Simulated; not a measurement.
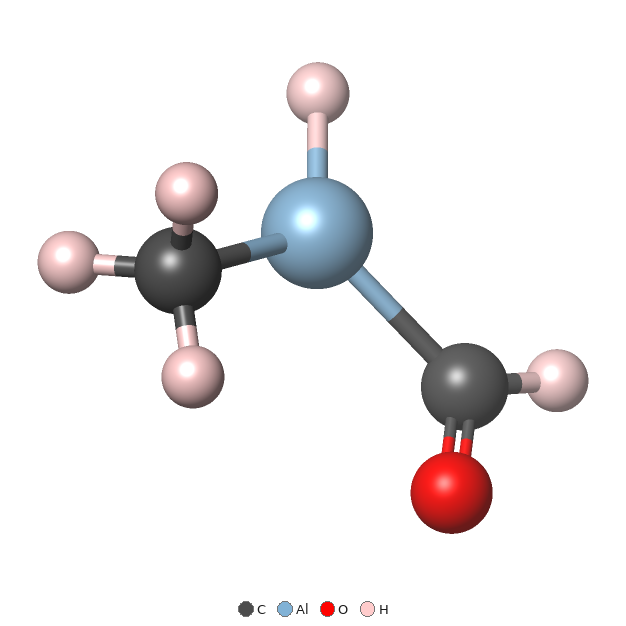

Computed geometry: PBE-D4/def2-SVP optimisation. No frequency run is at hand to confirm it as a minimum.

Give the structural formula.

SMILES: [CH3][AlH][CH]=O

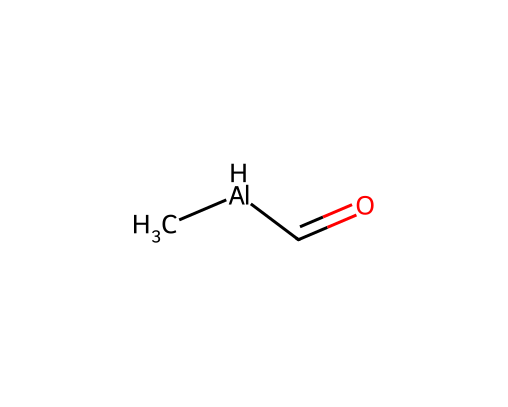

Timing: the calculation behind this (9 atoms in its input) took 19 s on 2 threads of Arm Neoverse V1. The host was shared, so the time is rough. The program was a development build.
